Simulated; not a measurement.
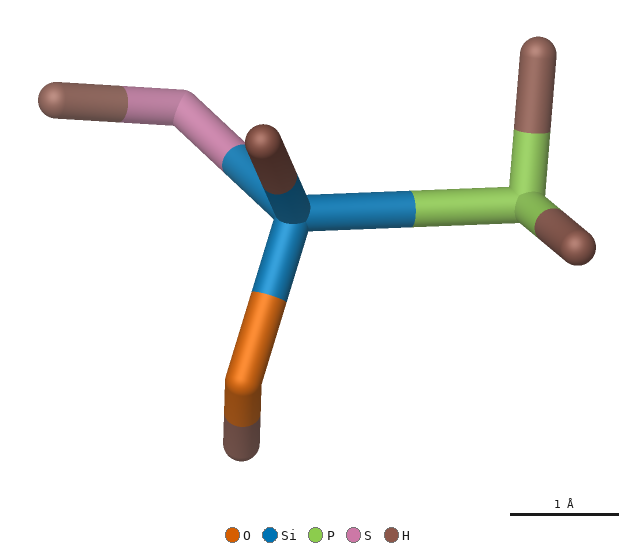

Starting geometry of the run.

Input file:

```yaml
crystal:
  periodic: [false, false, false]
  atoms:
    - {symbol: O, position_ang: [-1.618320, 0.583501, 0.529839]}
    - {symbol: Si, position_ang: [-0.037650, 0.212388, 0.272961]}
    - {symbol: P, position_ang: [0.151265, -1.703794, -0.889306]}
    - {symbol: S, position_ang: [0.981988, 1.637303, -0.950498]}
    - {symbol: H, position_ang: [-2.153068, 0.777617, -0.242749]}
    - {symbol: H, position_ang: [0.548543, 0.190434, 1.631561]}
    - {symbol: H, position_ang: [-0.291620, -2.488690, 0.208892]}
    - {symbol: H, position_ang: [1.526143, -1.853909, -0.566992]}
    - {symbol: H, position_ang: [0.981319, 2.598850, -0.010911]}
basis:
  gaussian: {orbitals: def2-SVP}
hamiltonian: {xc: {name: BLYP}}
md: {timestep: 2 fs, n_steps: 50, ensemble: nvt_langevin, temperature: 500, initial_velocities: maxwell_boltzmann, friction: 0.01, seed: 548}
```

Command:

```sh
dft run in.yaml --threads 2 --pin off --events-out ev --progress --plain --max-ram 4352MiB
```

Result (its end):

```
mean field -30120.54080551 eV, -1106.9094581666 hartree, gradient 1.7e-5 eV, S^2 0.000000; 1 other end points of the search recorded, 0 dependent functions left out
the calculation of the forces begins
reference -30120.54112752 eV, -1106.9094700004 hartree; 29, 29 occupied and 64, 64 virtual orbitals, 1041 factors
md step    50: t =   100.00 fs  T =   488.9 K  F+E_penalty+E_count = -30120.54080551 eV  E_kin = 0.568704 eV  (28 SCF iters)
Total energy: -30120.54112752 eV, -1106.9094700004 hartree
Atom 0 at    -1.948693     0.536504     0.008312 Å, force     0.735306     0.024027    -0.267042 eV/Å
Atom 1 at    -0.271929     0.123873     0.037487 Å, force    -0.653083     1.123414    -0.682891 eV/Å
Atom 2 at     0.038592    -1.873511    -1.051820 Å, force    -1.342667     0.193311    -0.636099 eV/Å
Atom 3 at     0.908033     1.830944    -0.854407 Å, force    -0.109880    -1.140407    -0.837869 eV/Å
Atom 4 at    -2.230676     1.002809    -0.823868 Å, force     0.332694    -0.404248     0.671465 eV/Å
Atom 5 at     0.247457     0.009297     1.409573 Å, force    -0.267824     0.022894     0.548874 eV/Å
Atom 6 at    -0.133587    -2.565591     0.186565 Å, force     0.124042    -0.111975     0.198138 eV/Å
Atom 7 at     1.410916    -1.756968    -0.974736 Å, force     1.364178    -0.043149     0.228575 eV/Å
Atom 8 at     0.824617     2.657499     0.187213 Å, force    -0.182766     0.336133     0.776847 eV/Å
Dipole moment:     0.011248     0.020720     0.091905 e Å
```

The run converged.

Cost: the calculation behind this (9 atoms in its input) took 80 s of wall time on 2 threads of Arm Neoverse V1. The host was shared, so the time is rough. The program was a development build.
